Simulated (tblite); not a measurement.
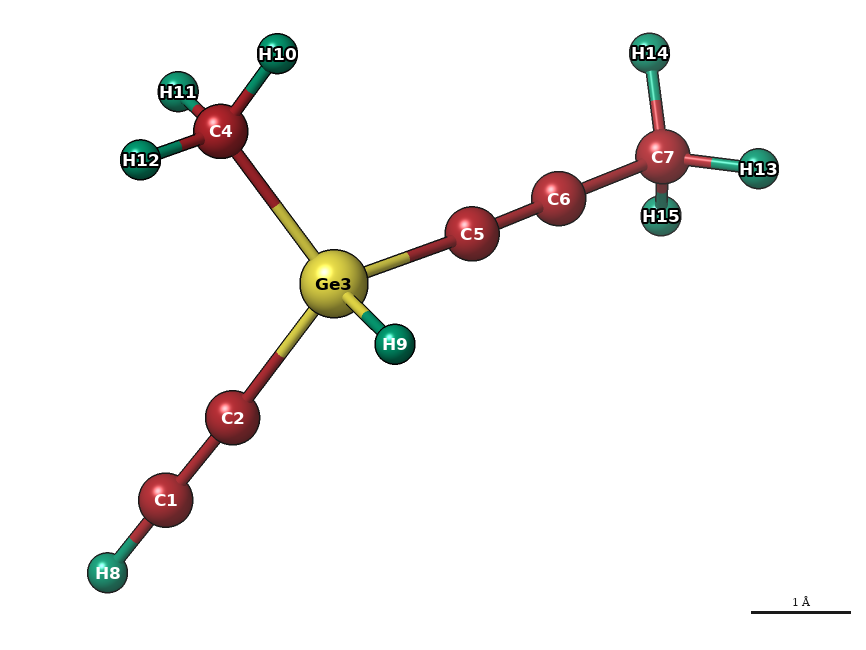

Orthographic view with a scale bar. Computed geometry: GFN2-xTB optimisation. A GFN2-xTB frequency run at this geometry shows a minimum.

Reconstruct the coordinates (Å) as seen: x to the right, y up, z towards the viewer, origin at the mean of the atomic positions.

```xyz
15
C6H8Ge
C   -2.25  -2.65  -0.32
C   -1.57  -1.81   0.21
Ge  -0.54  -0.46   1.07
C   -1.69   1.09   1.48
C    0.86   0.05  -0.11
C    1.73   0.41  -0.85
C    2.79   0.83  -1.75
H   -2.84  -3.38  -0.79
H    0.07  -1.07   2.30
H   -1.12   1.88   1.97
H   -2.12   1.49   0.57
H   -2.50   0.80   2.15
H    3.76   0.71  -1.26
H    2.65   1.88  -2.01
H    2.77   0.23  -2.66
```

Time and hardware: the GFN2-xTB harmonic vibrations run behind this (15 atoms in its input) took 0.73 s of wall time on one thread of Arm Neoverse N1, with a peak memory of 0.18 GiB. The host was shared, so the time is rough.
